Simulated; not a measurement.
**Molecular dynamics, with input and output: Li$_{2}$AlAuH$_{4}$Br$_{4}$ (part 1 of 2)**

- system: Li$_{2}$AlAuH$_{4}$Br$_{4}$ (interface cell, 12 atoms in the cell)
- method: DFT, PBE, plane waves, PAW, Ueff = 5 eV on Au d, no spin polarisation

The structure is a generated stack of layers. Figures and captions count atoms from 1; the log counts them from 0 in places.

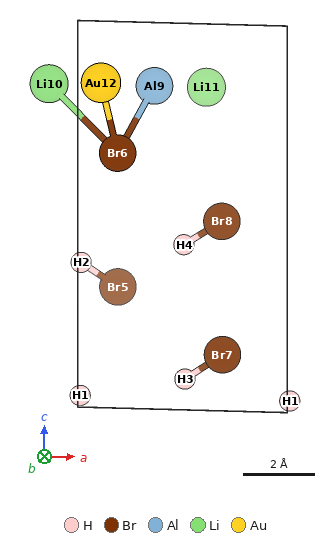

The input geometry (ball-and-stick view of the cell of the calculation, along the b axis; atoms are numbered from 1 in the order of the input).

### Input file
```yaml
crystal:
  lattice:
    - [5.945419, -0.069062, -0.079989]
    - [-0.049562, 4.33204, 0.005093]
    - [-0.146607, 0.013007, 10.961202]
  atoms:
    - { symbol: H, position: [0.011983, 0.687307, 0.030276] }
    - { symbol: H, position: [0.016416, 0.795722, 0.374479] }
    - { symbol: H, position: [0.5117, 0.554992, 0.0798] }
    - { symbol: H, position: [0.506545, 0.669834, 0.427277] }
    - { symbol: Br, position: [0.191758, 0.966193, 0.313555] }
    - { symbol: Br, position: [0.190776, 0.077309, 0.659524] }
    - { symbol: Br, position: [0.690876, 0.400654, 0.145386] }
    - { symbol: Br, position: [0.687968, 0.517795, 0.490235] }
    - { symbol: Al, position: [0.366305, 0.405016, 0.836116] }
    - { symbol: Li, position: [0.863693, 0.401648, 0.834438] }
    - { symbol: Li, position: [0.614385, 0.912074, 0.836241] }
    - { symbol: Au, position: [0.11095, 0.897858, 0.840477] }
kpoints:
  mp_grid: { grid: [3, 4, 2], shift: [0.5, 0.5, 0.5] }
magnetization:
  spin_polarized: false
scf:
  occupations: { method: gaussian, width: 0.1 }
hamiltonian:
  pseudopotentials: { kind: paw }
  xc: pbe
  hubbard: { sites: [{ species: Au, l: d, u_eff: 5.0 }], double_counting: fll }
basis:
  ecutwfc: 420
md:
  timestep: 0.25
  n_steps: 20
  ensemble: nve
  temperature: 2000.0
  initial_velocities: maxwell_boltzmann
  seed: 945492
```

Run on 2 threads of Arm Neoverse N1, 98 GiB of memory available, shared host.

Launch command:
```bash
dft run input.yaml --threads 2 --pin off --max-ram 2560MiB --backend cpu --events-out ev --progress --plain --runs-dir out
```

### What the program printed
```
Warning: md: disabling space-group detection — thermal motion breaks the input geometry's symmetry, so no spatial operation reduces the k-mesh or symmetrises the density; time reversal is kept, so that k and −k are solved as one point where they differ and the mesh holds both, and exact exchange and, on two spinor components, a DFT+U term hold to it where the run has them: on two components no moment then forms, and a state that bears one, which a typed moment (crystal.atoms[].spin; refused beside efield: under a hybrid functional) reaches, can lie lower, under hf by electronvolts; crystal.symmetry.detect: false (a key that needs symmetry detection or time reversal refuses this as the deck is read) with time_reversal: false beside it drops time reversal too
H: projections on atomic orbitals take those of the free atom 1s1, of charge +0.00 (hamiltonian.pseudopotentials.projection_atoms); the dataset's partial waves leave at most 1.2e-11 of an orbital's norm unspanned inside its sphere
Br: projections on atomic orbitals take those of the free atom [Ar 3d10] 4s2 4p5, of charge +0.00 (hamiltonian.pseudopotentials.projection_atoms); the dataset's partial waves leave at most 2.8e-6 of an orbital's norm unspanned inside its sphere
Al: projections on atomic orbitals take those of the free atom [Ne] 3s2 3p1, of charge +0.00 (hamiltonian.pseudopotentials.projection_atoms); the dataset's partial waves leave at most 3.3e-8 of an orbital's norm unspanned inside its sphere
Li: projections on atomic orbitals take those of the free atom 1s2 2s1, of charge +0.00 (hamiltonian.pseudopotentials.projection_atoms); the dataset's partial waves leave at most 8.9e-11 of an orbital's norm unspanned inside its sphere
Au: projections on atomic orbitals take those of the free atom [Kr 4d10 4f14] 5s2 5p6 5d10 6s1, of charge +0.00 (hamiltonian.pseudopotentials.projection_atoms); the dataset's partial waves leave at most 9.9e-5 of an orbital's norm unspanned inside its sphere
Engine: dft, aarch64-unknown-linux-gnu
Pseudopotentials: kind: paw
Pseudopotential: H, paw, valence charge 1, recommended cutoff 420 eV (normal), H.paw
Pseudopotential: Br, paw, valence charge 7, recommended cutoff 420 eV (normal), Br.paw
Pseudopotential: Al, paw, valence charge 3, recommended cutoff 420 eV (normal), Al.paw
Pseudopotential: Li, paw, valence charge 3, recommended cutoff 420 eV (normal), Li.paw
Pseudopotential: Au, paw, valence charge 19, recommended cutoff 420 eV (normal), Au.paw
Functional definition: PBE
  parameter kappa = 0.804
  parameter beta = 0.06672455060314922
  exchange = pbe_x(kappa = kappa, mu = beta*pi^2/3)
  correlation = pbe_c(beta = beta)
Crystal: 12 atoms, lattice volume = 282.226 Å³
Basis set: ecut = 420 eV, 5533 PW (Γ), exchange–correlation on 80×60×150 points (8 copies of the dense FFT grid, shifted against one another)
Bands: 42, of which v1, the nominal top of the filled ones, is band 30 counted from 1 (29 counted from 0)
Symmetry: 1 space group operations
k-points: 12 of 24 (time reversal used)
Non-local potential: H, projectors of the file, l = 0: 2, l = 1: 1
Non-local potential: Br, projectors of the file, l = 0: 2, l = 1: 2, l = 2: 2
Non-local potential: Al, projectors of the file, l = 0: 2, l = 1: 2, l = 2: 1
Non-local potential: Li, projectors of the file, l = 0: 3, l = 1: 2, l = 2: 1
Non-local potential: Au, projectors of the file, l = 0: 3, l = 1: 2, l = 2: 2, l = 3: 1
PAW form: soft (Blöchl's): semilocal exchange-correlation on the pseudo side does not see the compensation charge
PAW one-centre angular grid: H, 110 points (default); XC on 64 Gauss nodes
PAW one-centre angular grid: Br, 110 points (default); XC on 64 Gauss nodes
PAW one-centre angular grid: Al, 110 points (default); XC on 64 Gauss nodes
PAW one-centre angular grid: Li, 110 points (default); XC on 64 Gauss nodes
PAW one-centre angular grid: Au, 590 points (default); XC on 64 Gauss nodes
Initial wavefunctions: pseudopotential atomic-orbital guess
Functional: x = pbe(κ = 0.804, μ = 0.2195149727645171), c = pbe(β = 0.06672455060314922)
SCF iter   1: F=—  HF=-25293.647208 eV  |F-HF|=—  |Δ(HF+E_count)|=         —  Δρ=3.79e-2  dr2=1.30e1  ethr=3.10e-3  ⟨swp⟩=9.5  Hψ=2899  notcnv=0  defer=15
preconditioner: auto → LDOS  [insulator: Δε(μ)=0.170 eV  Ē_g=9.755 eV  σ=0.100 eV  W_gap=0.77  n_scr=44 (ndim 8)  ℏωp=15.3 eV  f_vac=0.046  D(μ)=2.28/eV (n_scr^D=8)  ε∞_Penn≈3.5  β→1.0]
SCF iter   2: F=—  HF=-25290.873026 eV  |F-HF|=—  |Δ(HF+E_count)|=    2.77e0  Δρ=1.51e-2  dr2=1.44e0  ethr=3.10e-3  ⟨swp⟩=4.0  Hψ=1131  notcnv=0  defer=35
SCF iter   3: F=—  HF=-25290.570422 eV  |F-HF|=—  |Δ(HF+E_count)|=   3.03e-1  Δρ=9.40e-3  dr2=6.11e-1  ethr=2.41e-3  ⟨swp⟩=3.0  Hψ=996  notcnv=0  defer=35
SCF iter   4: F=—  HF=-25290.440981 eV  |F-HF|=—  |Δ(HF+E_count)|=   1.29e-1  Δρ=4.47e-3  dr2=1.31e-1  ethr=1.02e-3  ⟨swp⟩=2.8  Hψ=789  notcnv=0  defer=35
SCF iter   5: F=—  HF=-25290.424871 eV  |F-HF|=—  |Δ(HF+E_count)|=   1.61e-2  Δρ=2.70e-3  dr2=4.18e-2  ethr=2.18e-4  ⟨swp⟩=2.0  Hψ=869  notcnv=0  defer=44
SCF iter   6: F=—  HF=-25290.418846 eV  |F-HF|=—  |Δ(HF+E_count)|=   6.02e-3  Δρ=1.54e-3  dr2=1.46e-2  ethr=6.97e-5  ⟨swp⟩=2.1  Hψ=670  notcnv=0  defer=44
SCF iter   7: F=—  HF=-25290.417358 eV  |F-HF|=—  |Δ(HF+E_count)|=   1.49e-3  Δρ=8.29e-4  dr2=3.91e-3  ethr=2.43e-5  ⟨swp⟩=2.1  Hψ=649  notcnv=0  defer=44
SCF iter   8: F=—  HF=-25290.417082 eV  |F-HF|=—  |Δ(HF+E_count)|=   2.76e-4  Δρ=4.62e-4  dr2=1.17e-3  ethr=6.51e-6  ⟨swp⟩=2.0  Hψ=651  notcnv=0  defer=44
SCF iter   9: F=—  HF=-25290.416952 eV  |F-HF|=—  |Δ(HF+E_count)|=   1.30e-4  Δρ=2.34e-4  dr2=2.47e-4  ethr=1.95e-6  ⟨swp⟩=2.0  Hψ=650  notcnv=0  defer=44
SCF iter  10: F=—  HF=-25290.416965 eV  |F-HF|=—  |Δ(HF+E_count)|=   1.33e-5  Δρ=1.14e-4  dr2=4.84e-5  ethr=4.11e-7  ⟨swp⟩=2.0  Hψ=683  notcnv=0  defer=44
SCF iter  11: F=—  HF=-25290.416806 eV  |F-HF|=—  |Δ(HF+E_count)|=   1.60e-4  Δρ=5.97e-5  dr2=1.19e-5  ethr=8.06e-8  ⟨swp⟩=2.0  Hψ=722  notcnv=0  defer=51
SCF iter  12: F=—  HF=-25290.416808 eV  |F-HF|=—  |Δ(HF+E_count)|=   2.13e-6  Δρ=3.12e-5  dr2=3.32e-6  ethr=1.98e-8  ⟨swp⟩=2.0  Hψ=696  notcnv=0  defer=51
SCF iter  13: F=—  HF=-25290.416809 eV  |F-HF|=—  |Δ(HF+E_count)|=   7.98e-7  Δρ=1.33e-5  dr2=7.35e-7  ethr=5.53e-9  ⟨swp⟩=2.0  Hψ=659  notcnv=0  defer=51
SCF iter  14: F=—  HF=-25290.416809 eV  |F-HF|=—  |Δ(HF+E_count)|=   7.42e-8  Δρ=7.13e-6  dr2=2.47e-7  ethr=1.23e-9  ⟨swp⟩=2.0  Hψ=659  notcnv=0  defer=51
SCF iter  15: F=—  HF=-25290.416809 eV  |F-HF|=—  |Δ(HF+E_count)|=   3.23e-9  Δρ=4.65e-6  dr2=1.11e-7  ethr=1.67e-10  ⟨swp⟩=5.0  Hψ=1753  notcnv=0
SCF iter  16: F=-25290.416809 eV  HF=-25290.416809 eV  |F-HF|=1.48e-8  |Δ(HF+E_count)|=   1.35e-8  Δρ=2.75e-6  dr2=3.69e-8  ethr=1.67e-10  ⟨swp⟩=5.0  Hψ=1487  notcnv=0
SCF 1 converged in 16 iterations: F = -25290.416809 eV  dr2 = 3.69e-8
  greatest PAW one-centre occupation: 1.000 electrons in one spin orbital (limit 2), on the Au atom at site 11 (counted from 0), in its partial waves of l = 0
md step     0: t =     0.00 fs  T =  2000.0 K  F+E_penalty+E_count = -25290.41680856 eV  E_kin = 2.843720 eV  conserved = -25287.57308859 eV  (16 SCF iters)
Initial density: handed on by an earlier stage of this run
Initial wavefunctions: those handed on with the density
iter 1 solved again at ethr=2.66e-6 eV; its pass at ethr=3.10e-3 eV (dr2=1.59e-3 eV) is discarded
SCF iter   1: F=—  HF=-25290.475137 eV  |F-HF|=—  |Δ(HF+E_count)|=         —  Δρ=7.45e-4  dr2=1.11e-3  ethr=2.66e-6  ⟨swp⟩=2.6  Hψ=2802  notcnv=0
preconditioner: auto → LDOS  [metal: Δε(μ)=0.063 eV  Ē_g=8.553 eV  σ=0.100 eV  W_gap=0.34  n_scr=44 (ndim 8)  ℏωp=14.0 eV  f_vac=0.062  D(μ)=5.35/eV (n_scr^D=30)  β→1.0]
SCF iter   2: F=—  HF=-25290.475140 eV  |F-HF|=—  |Δ(HF+E_count)|=   3.54e-6  Δρ=1.78e-4  dr2=1.23e-4  ethr=1.84e-6  ⟨swp⟩=3.0  Hψ=825  notcnv=0
SCF iter   3: F=—  HF=-25290.475136 eV  |F-HF|=—  |Δ(HF+E_count)|=   4.06e-6  Δρ=1.08e-4  dr2=5.71e-5  ethr=2.05e-7  ⟨swp⟩=2.0  Hψ=731  notcnv=0
SCF iter   4: F=—  HF=-25290.474975 eV  |F-HF|=—  |Δ(HF+E_count)|=   1.61e-4  Δρ=6.08e-5  dr2=1.65e-5  ethr=9.51e-8  ⟨swp⟩=2.0  Hψ=672  notcnv=0
SCF iter   5: F=—  HF=-25290.474973 eV  |F-HF|=—  |Δ(HF+E_count)|=   2.02e-6  Δρ=2.87e-5  dr2=3.72e-6  ethr=2.75e-8  ⟨swp⟩=2.0  Hψ=676  notcnv=0
SCF iter   6: F=—  HF=-25290.474972 eV  |F-HF|=—  |Δ(HF+E_count)|=   4.40e-7  Δρ=1.46e-5  dr2=1.01e-6  ethr=6.20e-9  ⟨swp⟩=2.0  Hψ=670  notcnv=0
SCF iter   7: F=—  HF=-25290.474972 eV  |F-HF|=—  |Δ(HF+E_count)|=   4.24e-8  Δρ=7.61e-6  dr2=2.66e-7  ethr=1.69e-9  ⟨swp⟩=2.0  Hψ=720  notcnv=0
SCF iter   8: F=-25290.474972 eV  HF=-25290.474972 eV  |F-HF|=2.06e-8  |Δ(HF+E_count)|=   3.55e-8  Δρ=4.21e-6  dr2=6.49e-8  ethr=1.67e-10  ⟨swp⟩=5.0  Hψ=1753  notcnv=0
SCF 2 converged in 8 iterations: F = -25290.474972 eV  dr2 = 6.49e-8
md step     1: t =     0.25 fs  T =  2040.9 K  F+E_penalty+E_count = -25290.47497233 eV  E_kin = 2.901875 eV  conserved = -25287.57309711 eV  (8 SCF iters)
[... from here on the SCF iterations and repeated set-up lines of each step are left out, up to the last step ...]
SCF 3 converged in 8 iterations: F = -25290.535432 eV  dr2 = 6.96e-8
md step     2: t =     0.50 fs  T =  2083.4 K  F+E_penalty+E_count = -25290.53543187 eV  E_kin = 2.962330 eV  conserved = -25287.57310155 eV  (8 SCF iters)
SCF 4 converged in 8 iterations: F = -25290.598170 eV  dr2 = 6.74e-8
md step     3: t =     0.75 fs  T =  2127.5 K  F+E_penalty+E_count = -25290.59817048 eV  E_kin = 3.025068 eV  conserved = -25287.57310261 eV  (8 SCF iters)
SCF 5 converged in 8 iterations: F = -25290.663232 eV  dr2 = 6.43e-8
md step     4: t =     1.00 fs  T =  2173.3 K  F+E_penalty+E_count = -25290.66323245 eV  E_kin = 3.090131 eV  conserved = -25287.57310158 eV  (8 SCF iters)
SCF 6 converged in 2 iterations: F = -25290.730703 eV  dr2 = 2.26e-8
md step     5: t =     1.25 fs  T =  2220.8 K  F+E_penalty+E_count = -25290.73070283 eV  E_kin = 3.157603 eV  conserved = -25287.57309973 eV  (2 SCF iters)
SCF 7 converged in 2 iterations: F = -25290.800684 eV  dr2 = 7.15e-8
md step     6: t =     1.50 fs  T =  2270.0 K  F+E_penalty+E_count = -25290.80068385 eV  E_kin = 3.227585 eV  conserved = -25287.57309856 eV  (2 SCF iters)
SCF 8 converged in 4 iterations: F = -25290.873270 eV  dr2 = 1.90e-8
md step     7: t =     1.75 fs  T =  2321.0 K  F+E_penalty+E_count = -25290.87326954 eV  E_kin = 3.300169 eV  conserved = -25287.57310040 eV  (4 SCF iters)
SCF 9 converged in 2 iterations: F = -25290.948519 eV  dr2 = 1.94e-8
md step     8: t =     2.00 fs  T =  2373.9 K  F+E_penalty+E_count = -25290.94851865 eV  E_kin = 3.375411 eV  conserved = -25287.57310728 eV  (2 SCF iters)
SCF 10 converged in 2 iterations: F = -25291.026427 eV  dr2 = 7.68e-8
md step     9: t =     2.25 fs  T =  2428.7 K  F+E_penalty+E_count = -25291.02642732 eV  E_kin = 3.453306 eV  conserved = -25287.57312120 eV  (2 SCF iters)
SCF 11 converged in 8 iterations: F = -25291.106901 eV  dr2 = 6.25e-8
md step    10: t =     2.50 fs  T =  2485.3 K  F+E_penalty+E_count = -25291.10690093 eV  E_kin = 3.533757 eV  conserved = -25287.57314410 eV  (8 SCF iters)
SCF 12 converged in 4 iterations: F = -25291.189725 eV  dr2 = 5.36e-8
md step    11: t =     2.75 fs  T =  2543.5 K  F+E_penalty+E_count = -25291.18972517 eV  E_kin = 3.616548 eV  conserved = -25287.57317737 eV  (4 SCF iters)
SCF 13 converged in 3 iterations: F = -25291.274537 eV  dr2 = 9.03e-8
md step    12: t =     3.00 fs  T =  2603.1 K  F+E_penalty+E_count = -25291.27453678 eV  E_kin = 3.701314 eV  conserved = -25287.57322310 eV  (3 SCF iters)
SCF 14 converged in 2 iterations: F = -25291.360793 eV  dr2 = 9.43e-8
md step    13: t =     3.25 fs  T =  2663.8 K  F+E_penalty+E_count = -25291.36079318 eV  E_kin = 3.787509 eV  conserved = -25287.57328457 eV  (2 SCF iters)
SCF 15 converged in 4 iterations: F = -25291.447741 eV  dr2 = 5.39e-8
md step    14: t =     3.50 fs  T =  2724.9 K  F+E_penalty+E_count = -25291.44774106 eV  E_kin = 3.874377 eV  conserved = -25287.57336430 eV  (4 SCF iters)
SCF 16 converged in 3 iterations: F = -25291.534385 eV  dr2 = 7.19e-8
md step    15: t =     3.75 fs  T =  2785.7 K  F+E_penalty+E_count = -25291.53438478 eV  E_kin = 3.960921 eV  conserved = -25287.57346379 eV  (3 SCF iters)
SCF 17 converged in 3 iterations: F = -25291.619455 eV  dr2 = 8.19e-8
md step    16: t =     4.00 fs  T =  2845.5 K  F+E_penalty+E_count = -25291.61945492 eV  E_kin = 4.045870 eV  conserved = -25287.57358519 eV  (3 SCF iters)
SCF 18 converged in 3 iterations: F = -25291.701380 eV  dr2 = 3.37e-8
md step    17: t =     4.25 fs  T =  2903.0 K  F+E_penalty+E_count = -25291.70137956 eV  E_kin = 4.127649 eV  conserved = -25287.57373035 eV  (3 SCF iters)
SCF 19 converged in 4 iterations: F = -25291.778262 eV  dr2 = 6.25e-8
md step    18: t =     4.50 fs  T =  2956.9 K  F+E_penalty+E_count = -25291.77826221 eV  E_kin = 4.204362 eV  conserved = -25287.57390017 eV  (4 SCF iters)
SCF 20 converged in 4 iterations: F = -25291.847873 eV  dr2 = 4.10e-8
md step    19: t =     4.75 fs  T =  3005.8 K  F+E_penalty+E_count = -25291.84787282 eV  E_kin = 4.273778 eV  conserved = -25287.57409459 eV  (4 SCF iters)
iter 1 solved again at ethr=4.15e-6 eV; its pass at ethr=3.10e-3 eV (dr2=2.49e-3 eV) is discarded
SCF iter   1: F=—  HF=-25291.908067 eV  |F-HF|=—  |Δ(HF+E_count)|=         —  Δρ=1.07e-3  dr2=2.32e-3  ethr=4.15e-6  ⟨swp⟩=2.4  Hψ=2660  notcnv=0
preconditioner: auto → LDOS  [metal: Δε(μ)=0.011 eV  Ē_g=8.603 eV  σ=0.100 eV  W_gap=0.06  n_scr=44 (ndim 8)  ℏωp=14.0 eV  f_vac=0.077  D(μ)=6.54/eV (n_scr^D=42)  β→1.0]
SCF iter   2: F=—  HF=-25291.907803 eV  |F-HF|=—  |Δ(HF+E_count)|=   2.63e-4  Δρ=3.05e-4  dr2=2.88e-4  ethr=3.87e-6  ⟨swp⟩=2.0  Hψ=570  notcnv=0
SCF iter   3: F=—  HF=-25291.907839 eV  |F-HF|=—  |Δ(HF+E_count)|=   3.56e-5  Δρ=1.05e-4  dr2=4.91e-5  ethr=4.80e-7  ⟨swp⟩=2.5  Hψ=771  notcnv=0
SCF iter   4: F=—  HF=-25291.907667 eV  |F-HF|=—  |Δ(HF+E_count)|=   1.71e-4  Δρ=6.73e-5  dr2=2.88e-5  ethr=8.19e-8  ⟨swp⟩=2.0  Hψ=723  notcnv=0
SCF iter   5: F=—  HF=-25291.907663 eV  |F-HF|=—  |Δ(HF+E_count)|=   4.74e-6  Δρ=4.18e-5  dr2=1.05e-5  ethr=4.79e-8  ⟨swp⟩=2.0  Hψ=716  notcnv=0
SCF iter   6: F=—  HF=-25291.907661 eV  |F-HF|=—  |Δ(HF+E_count)|=   1.52e-6  Δρ=2.20e-5  dr2=2.75e-6  ethr=1.74e-8  ⟨swp⟩=2.1  Hψ=682  notcnv=0
SCF iter   7: F=—  HF=-25291.907661 eV  |F-HF|=—  |Δ(HF+E_count)|=   2.99e-7  Δρ=1.12e-5  dr2=5.44e-7  ethr=4.59e-9  ⟨swp⟩=2.2  Hψ=728  notcnv=0
SCF iter   8: F=—  HF=-25291.907661 eV  |F-HF|=—  |Δ(HF+E_count)|=   3.50e-8  Δρ=7.17e-6  dr2=2.38e-7  ethr=9.07e-10  ⟨swp⟩=2.0  Hψ=766  notcnv=0
SCF iter   9: F=-25291.907661 eV  HF=-25291.907661 eV  |F-HF|=2.76e-10  |Δ(HF+E_count)|=   1.29e-8  Δρ=3.78e-6  dr2=5.60e-8  ethr=1.67e-10  ⟨swp⟩=3.3  Hψ=1888  notcnv=0
SCF 21 converged in 9 iterations: F = -25291.907661 eV  dr2 = 5.60e-8
md step    20: t =     5.00 fs  T =  3047.7 K  F+E_penalty+E_count = -25291.90766087 eV  E_kin = 4.333350 eV  conserved = -25287.57431120 eV  (9 SCF iters)
```

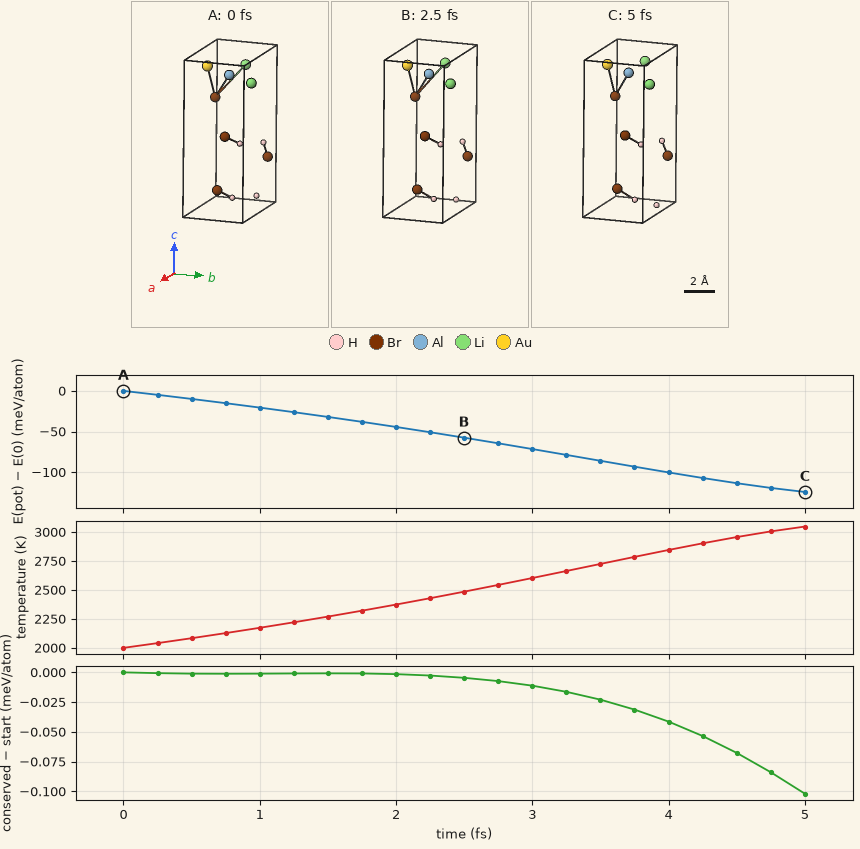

Frames of the molecular dynamics (ball-and-stick, simulation cell, seen slightly off an axis) above the curves, on which the letters mark them. The trajectory kept here has 21 frames over 5 fs. The temperature starts at 2000 K, ranges from 2000 to 3048 K and averages 2779 K over the second half. The potential energy ends 124.2 meV/atom below its first value. The conserved quantity stays within 0.1 meV/atom. With the common drift removed, the root-mean-square displacement is 0.26 Å, and H1 has moved furthest (0.71 Å).

```
SCF converged after 9 iterations
Free energy (F): -25291.907661 eV
Harris-Foulkes:  -25291.907661 eV  (|F-HF|=2.76e-10)
Internal energy: -25291.874826 eV  (E = F + TS)
E sigma→0 (E₀):  -25291.891243 eV
Entropy (-TS):   -0.032835 eV (-2.736 meV/atom)
Fermi energy:    3.098288 eV
--- Per-component energies (eV) ---
  E_band       = -898.878002
  E_kinetic    = 1251.380545
  E_local      = -6349.817756  (includes V_loc(G=0)·N_el)
  E_nonlocal   = 304.457256
  E_hartree    = 2570.805508
  E_xc         = -1377.253823
  E_vxc        = -784.697850  (∫ρ·V_xc dr)
  E_hubbard    = 0.738304  (on-site DFT+U / exact-exchange correction)
  E_vhub       = -22.725933  (the Hubbard potential's part of the band-sum identity)
  E_paw        = -19204.560969  (= ΣΔE_a)
  E_vpaw       = -439.080264  (= ΣTr[D̂ρ^β])
  E_aug_tail   = -0.002439  (compensation charges beyond the density's cutoff)
  E_ewald      = -2487.621452
  E_smearing   = -0.032835  (= −TS)
  E_closure    = -0.000000  (closes the sum)
  Σ components = -25291.907661   (vs F -25291.907661, Δ=0.00e0)
--- Forces (eV/Å), atoms counted from 1 ---
  atom   1  H      0.40497701     1.02969291    -0.69483599
  atom   2  H      0.05921167     0.12174898    -0.10444392
  atom   3  H      0.63416242    -0.80324701     0.69843311
  atom   4  H      0.92777160    -0.59141748     0.73882016
  atom   5  Br    -0.02773370    -0.23327933     0.13570374
  atom   6  Br     1.18102556     1.97677635    -5.63340375
  atom   7  Br    -0.72240482     0.80354636    -0.81105632
  atom   8  Br    -0.90047237     0.74012319    -0.73329350
  atom   9  Al     0.19813690    -0.01549766     0.50913678
  atom  10  Li     0.22081932     0.10974166     0.27962940
  atom  11  Li     0.04598705    -0.00593778    -0.14469530
  atom  12  Au    -2.02132735    -3.13225503     5.76004682
  max |Σ_I F_I| component: 1.53e-4 eV/Å
Occupation matrices written to [file]
--- MD trajectory: 20 steps, t = 0.0 → 5.0 fs ---
  final state: T = 3047.7 K   F+E_penalty+E_count = -25291.90766087 eV   E_kin = 4.333350 eV
  conserved energy: peak-to-peak 1.223e-3 eV (1.019e-4 eV/atom) over 5.0 fs
```

### File md.tsv
```
# step	time_fs	lagrangian_ev	e_kin_ev	conserved_ev	temperature_k	n_scf	instantaneous_pressure_gpa	pulay_correction_pressure_gpa	volume_ang3	basis_selection	selection_volumetric_strain	selection_max_deviatoric_strain	pulay_correction_read	pulay_correction_kernel_widenings	a_ang	b_ang	c_ang	alpha_deg	beta_deg	gamma_deg	quantum_kinetic_energy_ev	gyration_radius_ang	target_temperature_k	e_deformation_potential
0	0.000000	-2.5290416809e4	2.8437199765e0	-2.5287573089e4	2000.0000	16	nan	nan	nan	nan	nan	nan	nan	nan	nan	nan	nan	nan	nan	nan	nan	nan	nan	0.0000000000e0
1	0.250000	-2.5290474972e4	2.9018752139e0	-2.5287573097e4	2040.9008	8	nan	nan	nan	nan	nan	nan	nan	nan	nan	nan	nan	nan	nan	nan	nan	nan	nan	0.0000000000e0
2	0.500000	-2.5290535432e4	2.9623303172e0	-2.5287573102e4	2083.4191	8	nan	nan	nan	nan	nan	nan	nan	nan	nan	nan	nan	nan	nan	nan	nan	nan	nan	0.0000000000e0
3	0.750000	-2.5290598170e4	3.0250678703e0	-2.5287573103e4	2127.5427	8	nan	nan	nan	nan	nan	nan	nan	nan	nan	nan	nan	nan	nan	nan	nan	nan	nan	0.0000000000e0
4	1.000000	-2.5290663232e4	3.0901308659e0	-2.5287573102e4	2173.3018	8	nan	nan	nan	nan	nan	nan	nan	nan	nan	nan	nan	nan	nan	nan	nan	nan	nan	0.0000000000e0
```

The run behind this (12 atoms in its input) took 3.2 min on 2 threads of Arm Neoverse N1. The machine was shared, and the program was a development build.
